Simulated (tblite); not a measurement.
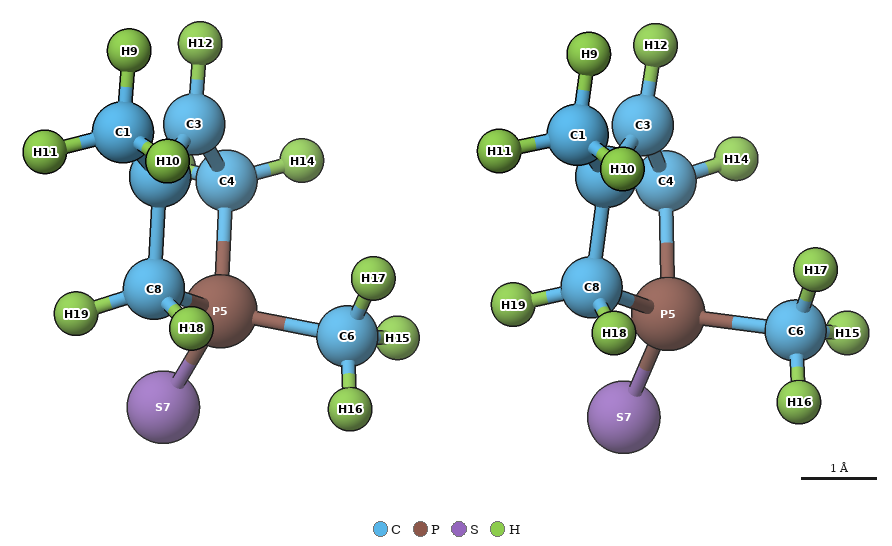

Two geometries of C6H11PS, drawn at one scale. One is the start of a relaxation, the other its converged end. Style: ball-and-stick. Shown from a free direction.

Theory: GFN2-xTB geometry optimisation, gas phase in tblite. 

Which geometry has the lower energy?

Answer. The right one is the relaxed one. After 70 geometry steps the energy has fallen by 6.93 kJ/mol. The atom that moves furthest after the best rigid fit is an H atom (0.32 Å). By element the largest moves are H 0.32 Å, S 0.24 Å, C 0.14 Å, P 0.05 Å. Near-neighbour distances that change, for instance: C–P 1.818 → 1.851 Å, C–P 1.807 → 1.836 Å, C–C 1.505 → 1.492 Å, C–H 1.084 → 1.093 Å. Among the angles between lasting bonds that change: C–P–C 96.8° → 92.7°, P–C–H 110.9° → 108.6°. The run took 0.55 s on 1 thread of Arm Neoverse V1 (shared host).
